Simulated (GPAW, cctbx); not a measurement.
# Spherical atoms fitted to a bonded crystal: CsCaH₃

CsCaH₃ (space group Pm3̄m, No. 221), with a = 4.637 Å. X-ray intensities were simulated from a PBE density from GPAW (a 550 eV cutoff and 5 × 5 × 5 k-points), with known thermal motion and noise (60,000 counts for the strongest reflection, and 0.5 % on top), and then refined in cctbx with spherical atoms, as is usual. The goodness of fit tells how far the misfit exceeds the noise, for three ranges of the data; d is the spacing of the reflecting planes. On the right, in the same colours: how far the refined displacement parameters U lie from the true ones.

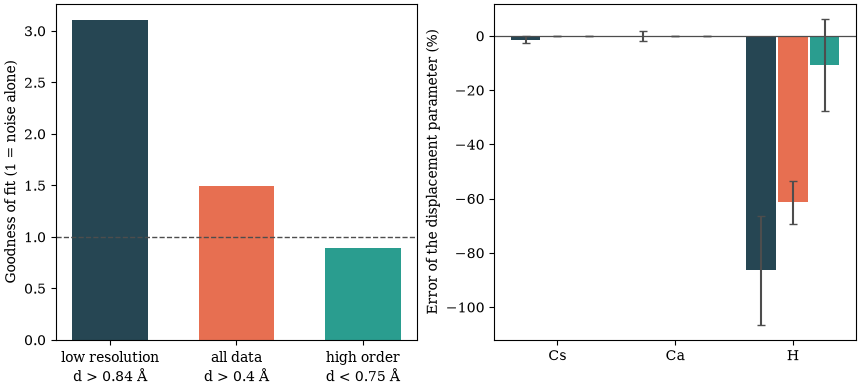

With the low-resolution data alone the goodness of fit is 3.1, with the high-order data 0.9. The shared and shifted outer electrons show at low angles; at high angles the cores do nearly all of the scattering, and they stay spherical. U of H comes out 86 % too small from the low-resolution data (0.0038 instead of 0.0279 Å²) and 11 % too small from the high-order data.

Whether CsCaH₃ takes this structure at room conditions isn't tested here.

Run times and hardware (CsCaH3), on shared hosts:

| program | run | level | atoms | k-mesh | cutoff | hardware | runs | wall time |
| --- | --- | --- | --- | --- | --- | --- | --- | --- |
| GPAW | SCF and density | PBE | 5 | 5×5×5 | 550 eV | 4 MPI ranks of AMD EPYC 7R13 (Zen 3) | 1 | 6.7 s |
| cctbx | simulated reflections | – | – | – | – | 1 thread of AMD EPYC 7R13 (Zen 3) | 1 | 0.27 s |
| cctbx | refinement | – | – | – | – | 1 thread of AMD EPYC 7R13 (Zen 3) | 3 | 0.33 to 0.35 s each |

Each time is that of one step. Some steps read the files of earlier runs, which need not all be listed here.
